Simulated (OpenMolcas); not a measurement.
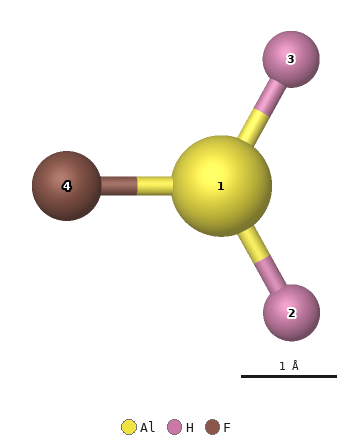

*The structure as given in the input (ball-and-stick view, seen on its broad side; atoms are numbered from 1 in the order of the input). Sticks mark near contacts.*

**Single-point calculation, with input and output: AlH2F**

- system: AlH2F, SMILES [H][Al]([H])[F]
- method: CASSCF/STO-3G (OpenMolcas 26.06)

The geometry comes from this level: GFN2-xTB.

### Input
```
&GATEWAY
  BasLib=$CurrDir
  Coord=input.xyz
  Basis=STO-3G
  Group=NoSym

&SEWARD

&RASSCF
  FileOrb=$CurrDir/step1.ScfOrb
  Spin=1
  Nactel=2 0 0
  Inactive=11
  Ras2=2
  OrbListing=Nothing
```

### File input.xyz
```
4

Al     0.019600     0.032680     0.000940
H      1.546910    -0.017870     0.014080
H     -0.738990     1.358820    -0.019420
F     -0.827520    -1.373630     0.004400
```

Run on 1 thread of Arm Neoverse V1, 24 GiB of memory available, shared host.

Launch command:
```bash
export MOLCAS_MEM=1860
pymolcas step2.inp > step2.log
```

### Output
```
--- Start Module: gateway ---

                                              &GATEWAY

                       available to each process: 1.9 GB of memory, 1 thread

 Basis Set     1 Label: AL.STO-3G
 Basis set is read from library:.
 basistype.tbl is not found

 Basis Set     2 Label: H.STO-3G
 Basis set is read from library:.
 basistype.tbl is not found

 Basis Set     3 Label: F.STO-3G
 Basis set is read from library:.
 basistype.tbl is not found

++    Symmetry information:
      ---------------------

                    Character Table for C1

                             E
                    a        1  x, y, xy, Rz, z, xz, Ry, yz, Rx, I
--

++    Basis set information:
      ----------------------

      Basis set label: AL.STO-3G.........

      Electronic valence basis set:
      ------------------
      Associated Effective Charge  13.000000 au
      Associated Actual Charge     13.000000 au
      Nuclear Model: Point charge

      Shell  nPrim  nBasis  Cartesian Spherical Contaminant
         s       9       3        X
         p       6       2        X

      Basis set label: H.STO-3G.........

      Electronic valence basis set:
      ------------------
      Associated Effective Charge   1.000000 au
      Associated Actual Charge      1.000000 au
      Nuclear Model: Point charge

      Shell  nPrim  nBasis  Cartesian Spherical Contaminant
         s       3       1        X

      Basis set label: F.STO-3G.........

      Electronic valence basis set:
      ------------------
      Associated Effective Charge   9.000000 au
      Associated Actual Charge      9.000000 au
      Nuclear Model: Point charge

      Shell  nPrim  nBasis  Cartesian Spherical Contaminant
         s       6       2        X
         p       3       1        X
--

++    Molecular structure info:
      -------------------------

                    ************************************************
                    **** Cartesian Coordinates / bohr, angstrom ****
                    ************************************************

     Center  Label                x              y              z                     x              y              z
        1      AL1              0.037039       0.061756       0.001776              0.019600       0.032680       0.000940
        2      H2               2.923236      -0.033769       0.026607              1.546910      -0.017870       0.014080
        3      H3              -1.396489       2.567798      -0.036698             -0.738990       1.358820      -0.019420
        4      F4              -1.563786      -2.595784       0.008315             -0.827520      -1.373630       0.004400

                    ***************************************
                    *    InterNuclear Distances / bohr    *
                    ***************************************

               1 AL1           2 H2            3 H3            4 F4
    1 AL1      0.000000
    2 H2       2.887885        0.000000
    3 H3       2.887339        5.043033        0.000000
    4 F4       3.102452        5.166975        5.166488        0.000000

                    *******************************************
                    *    InterNuclear Distances / angstrom    *
                    *******************************************

               1 AL1           2 H2            3 H3            4 F4
    1 AL1      0.000000
    2 H2       1.528203        0.000000
    3 H3       1.527914        2.668658        0.000000
    4 F4       1.641747        2.734245        2.733988        0.000000

                    **************************************
                    *    Valence Bond Angles / degree    *
                    **************************************
                          Atom centers                 Phi
                      2 H2       1 AL1      3 H3       121.67
--

            Nuclear Potential Energy             50.39821356 au

--- Stop Module: gateway /rc=_RC_ALL_IS_WELL_ ---

--- Start Module: seward ---

                                              &SEWARD

                       available to each process: 1.9 GB of memory, 1 thread

               SEWARD will generate:
                  Multipole Moment integrals up to order  2
                  Kinetic Energy integrals
                  Nuclear Attraction integrals (point charge)
                  One-Electron Hamiltonian integrals
                  Velocity integrals
                  Orbital angular momentum around ( -0.5661  -0.9396   0.0041 )
                  Velocity quadrupole around ( -0.5661  -0.9396   0.0041 )
                  Two-Electron Repulsion integrals

                   Integrals are discarded if absolute value <: 1.00E-14
                   Integral cutoff threshold is set to       <: 1.00E-16

            Nuclear Potential Energy             50.39821356 au

      Basis set specifications :
      Symmetry species         a
      Basis functions           16

--- Stop Module: seward /rc=_RC_ALL_IS_WELL_ ---

--- Start Module: rasscf ---

                                              &RASSCF

                       available to each process: 1.9 GB of memory, 1 thread

      Header of the ONEINT file:
      --------------------------

      OrdInt status: non-squared

      Cartesian coordinates in angstrom:
      -----------------------------------------------------
      No.  Label        X            Y            Z
      -----------------------------------------------------
       1   AL1        0.01960000   0.03268000   0.00094000
       2   H2         1.54691000  -0.01787000   0.01408000
       3   H3        -0.73899000   1.35882000  -0.01942000
       4   F4        -0.82752000  -1.37363000   0.00440000
      -----------------------------------------------------
      Nuclear repulsion energy =   50.39821356

++    Wave function specifications:
      -----------------------------

      Number of closed shell electrons          22
      Number of electrons in active shells       2
      Max number of holes in RAS1 space          0
      Max nr of electrons in RAS3 space          0
      Number of inactive orbitals               11
      Number of active orbitals                  2
      Number of secondary orbitals               3
      Spin quantum number                      0.0
      State symmetry                             1
--

++    Orbital specifications:
      -----------------------

      Symmetry species                           1
                                                 a
      Frozen orbitals                            0
      Inactive orbitals                         11
      Active orbitals                            2
      RAS1 orbitals                              0
      RAS2 orbitals                              2
      RAS3 orbitals                              0
      Secondary orbitals                         3
      Deleted orbitals                           0
      Number of basis functions                 16
--

++    CI expansion specifications:
      ----------------------------

      Number of CSFs                             3
      Number of spin combinations                3
      Number of determinants                     4
      Number of root(s) required                 1
      Root chosen for geometry opt.              1
      CI root used                               1

      highest root included in the CI            1
      max. size of the explicit Hamiltonian      3
--

++    Optimization specifications:
      ----------------------------

      RASSCF algorithm: Conventional
      Maximum number of macro iterations       200
      Maximum number of SX iterations          100
      Threshold for RASSCF energy            1.000E-08
      Threshold for max MO rotation          1.000E-01
      Threshold for max BLB element          1.000E-04
      Level shift parameter                  5.000E-01
      Make Quasi-Newton update
--

      The MO-coefficients are taken from the file:
      step1.ScfOrb
      Title: SCF orbitals

      Total molecular charge    0.00

      ************************************************************************************************************************
      *                                            Wave function control section                                             *
      ************************************************************************************************************************

                                         RASSCF iterations: Energy and convergence statistics
                                         ----------------------------------------------------

          iter iter root      energy       change     param      element    value   shift minimum  type update hh:mm:ss
 Nr of preliminary CI iterations:   1
        1   1    6    1  -338.23429845    0.00E+00  -1.50E-01*  12  16 1  1.30E-04*  0.00   0.00    SX    NO    0:00:00
        2   1    6    1  -338.23431481   -1.64E-05*  1.26E-01*  12  16 1  6.31E-05   0.00   0.00    SX    NO    0:00:00
        3   1    6    1  -338.23433089   -1.61E-05* -1.57E-01*  13  14 1  6.92E-05   0.00   0.00    SX    NO    0:00:00
        4   1    6    1  -338.23443120   -1.00E-04* -5.36E-01*   8  13 1 -4.34E-04*  0.00   0.00    SX    NO    0:00:00
        5   1    6    1  -338.23737399   -2.94E-03* -4.03E-01*   8  13 1 -6.31E-03*  0.00   0.00    SX    NO    0:00:00
        6   1    6    1  -338.24135795   -3.98E-03*  2.43E-01*  12  16 1 -8.50E-03*  0.00   1.45    QN   YES    0:00:00
        7   1    6    1  -338.24218170   -8.24E-04* -2.79E-02    8  14 1  2.30E-03*  0.00   0.88    QN   YES    0:00:00
        8   1    5    1  -338.24222054   -3.88E-05* -2.55E-02   12  16 1 -8.69E-04*  0.00   1.57    QN   YES    0:00:00
        9   1    6    1  -338.24228388   -6.33E-05* -3.37E-02    8  14 1 -1.20E-03*  0.00   2.50    LS   YES    0:00:00
       10   1    6    1  -338.24239556   -1.12E-04* -4.30E-02    8  14 1 -3.62E-03*  0.00   2.50    LS   YES    0:00:00
       11   1    7    1  -338.24257645   -1.81E-04*  8.63E-02    8  14 1 -6.69E-03*  0.00   2.50    QN   YES    0:00:00
       12   1   10    1  -338.24209659    4.80E-04*  6.33E-02    8  14 1 -1.50E-02*  0.00  -0.33    SX   YES    0:00:00
       13   1    9    1  -338.24345324   -1.36E-03*  2.61E-01*  11  14 1  7.68E-03*  0.00   2.50    QN   YES    0:00:00
       14   1    8    1  -338.24783653   -4.38E-03*  1.05E-01*   8  14 1  1.32E-02*  0.00   1.14    QN   YES    0:00:00
       15   1    8    1  -338.24843552   -5.99E-04* -3.80E-02    8  14 1  1.72E-02*  0.00   0.95    QN   YES    0:00:00
       16   1    8    1  -338.24915223   -7.17E-04* -4.33E-02    8  14 1  1.27E-02*  0.00   2.28    LS   YES    0:00:00
       17   1    7    1  -338.24948433   -3.32E-04*  1.17E-02    8  14 1  7.83E-03*  0.00   1.13    QN   YES    0:00:00
       18   1    7    1  -338.24969322   -2.09E-04*  1.26E-02   12  14 1  4.07E-03*  0.00   2.14    LS   YES    0:00:00
       19   1    7    1  -338.24977526   -8.20E-05*  1.25E-02   12  14 1  3.81E-03*  0.00   1.05    QN   YES    0:00:00
       20   1    6    1  -338.24981568   -4.04E-05*  7.77E-03   12  14 1  1.46E-03*  0.00   1.63    LS   YES    0:00:00
       21   1    6    1  -338.24982284   -7.16E-06*  4.72E-03    6  13 1 -8.76E-04*  0.00   1.02    QN   YES    0:00:00
       22   1    6    1  -338.24982519   -2.34E-06*  6.73E-04    8  14 1  2.42E-04*  0.00   1.15    QN   YES    0:00:00
       23   1    5    1  -338.24982545   -2.66E-07* -2.04E-04   10  15 1 -8.71E-05   0.00   1.13    QN   YES    0:00:00
       24   1    4    1  -338.24982548   -2.46E-08*  5.57E-05   10  15 1 -3.33E-05   0.00   1.23    QN   YES    0:00:00
       25   1    4    1  -338.24982548   -2.37E-09   1.05E-05   10  15 1 -8.43E-06   0.00   1.15    QN   YES    0:00:00
      Convergence after 25 iterations
       26   1    4    1  -338.24982548   -1.51E-10   1.05E-05   10  15 1 -1.31E-06   0.00   1.15    QN   YES    0:00:00

      ************************************************************************************************************************
                                                      Wave function printout:
                       occupation of active orbitals, and spin coupling of open shells (u,d: Spin up or down)
      ************************************************************************************************************************

      Note: transformation to natural orbitals
      has been made, which may change the order of the CSFs.

      printout of CI-coefficients larger than  0.05 for root  1
      energy=    -338.249825
      conf/sym  11     Coeff  Weight
             1  20   0.99374 0.98752
             3  02  -0.11169 0.01248

      Natural orbitals and occupation numbers for root  1
      sym 1:   1.975048   0.024952

      ************************************************************************************************************************
      *                                                    Final results                                                     *
      ************************************************************************************************************************

++    Final optimization conditions:
      ------------------------------

      Average CI energy                            -338.24982548
      RASSCF energy for state  1                   -338.24982548
      Super-CI energy                                -0.00000000
      RASSCF energy change                           -0.00000000
      Max change in MO coefficients              -1.198E-05
      Max non-diagonal density matrix element     1.052E-05
      Maximum BLB matrix element                 -1.310E-06
      (orbital pair  10,  15 in symmetry   1)
      Norm of electronic gradient            3.606E-06
--

      Final state energy(ies):
      ------------------------

::    RASSCF root number  1 Total energy:   -338.24982548
      Von Neumann Entropy (Root   1) =  0.09679

      Mulliken population analysis for root number:  1
      -----------------------------------------------

++    Molecular charges:
      ------------------

      Mulliken charges per centre
      ---------------------------

                AL1     H2      H3      F4
      Total   12.0747  1.2560  1.2831  9.3862

      N-E      0.9253 -0.2560 -0.2831 -0.3862

      Total electronic charge=   24.000000

      Total            charge=   -0.000000
--

      Expectation values of various properties for root number:  1
      -----------------------------------------------------------

++    Molecular properties:
      ---------------------

      Charge (e):
                      =   -0.0000
      Dipole Moment (debye):
      Origin of the operator (angstrom)=   -0.2996   -0.4972    0.0022
                   X=  5.0250E-01               Y=  6.0674E-01               Z=  7.4985E-03           Total=  7.8784E-01
      Quadrupole Moment (debye*angstrom):
      Origin of the operator (angstrom)=   -0.2996   -0.4972    0.0022
                  XX= -1.7944E+01              XY= -4.4669E-01              XZ= -5.1077E-02              YY= -1.8843E+01
                  YZ=  6.2259E-02              ZZ= -1.1813E+01
      In traceless form (debye*angstrom)
                  XX= -2.6156E+00              XY= -6.7004E-01              XZ= -7.6616E-02              YY= -3.9645E+00
                  YZ=  9.3388E-02              ZZ=  6.5801E+00
--

      Average orbitals are written to the RASORB file
      Natural orbitals for root   1 are written to the RASORB.1 file
      Spin density orbitals for root   1 are written to the SPDORB.1 file

--- Stop Module: rasscf /rc=_RC_ALL_IS_WELL_ ---

.##################.
.# Happy landing! #.
.##################.

    Timing: Wall=1.74 User=1.32 System=0.41
```

### Results in brief

- outcome: converged
- total energy: −338.249825 hartree
- CASSCF energy: −338.249825 hartree
- basis functions: 16
- wall time: 2 s
- peak memory: 0.37 GiB

### Notes

Also noted for this run: an active orbital turned away from the chosen space.
